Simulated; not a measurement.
```sh
dft run in.yaml --threads 2 --pin off --events-out ev --progress --plain --max-ram 4352MiB
```

```yaml
crystal:
  periodic: [false, false, false]
  atoms:
    - {symbol: O, position_ang: [-1.511092, -1.261435, 0.767643]}
    - {symbol: C, position_ang: [-0.519863, -0.662903, 0.313000]}
    - {symbol: C, position_ang: [0.726474, -0.545122, -0.122956]}
    - {symbol: C, position_ang: [-0.064203, 0.736020, -0.136178]}
    - {symbol: H, position_ang: [1.701254, -0.951401, -0.357196]}
    - {symbol: H, position_ang: [0.113523, 1.523845, 0.616510]}
    - {symbol: H, position_ang: [-0.446093, 1.160997, -1.080824]}
basis:
  gaussian: {orbitals: "def2-TZVPPD.json"}
total_charge: -1
hamiltonian: {xc: {name: wB97M-V}}
```

Describe the molecule in this file.

The species is C₃H₃O⁻. This geometry has Cs symmetry.

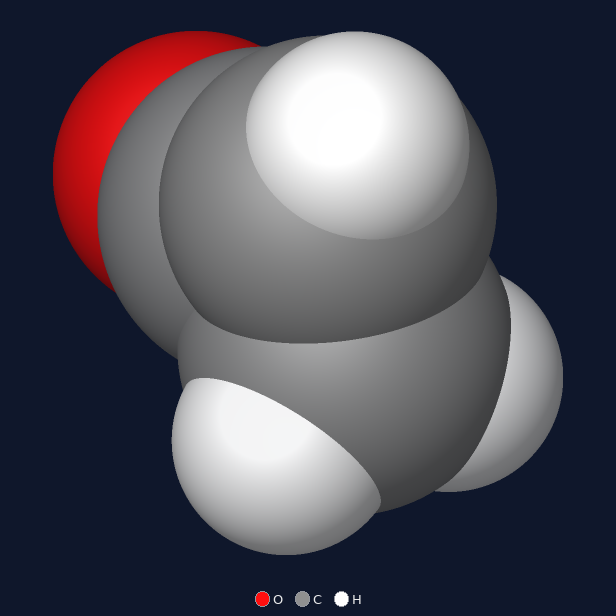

Run time: the wB97M-V/def2-TZVPPD run behind this (7 atoms in its input) took 9 s (wall time) on 2 threads of Arm Neoverse V2. The host was shared with other jobs. The program was a development build.
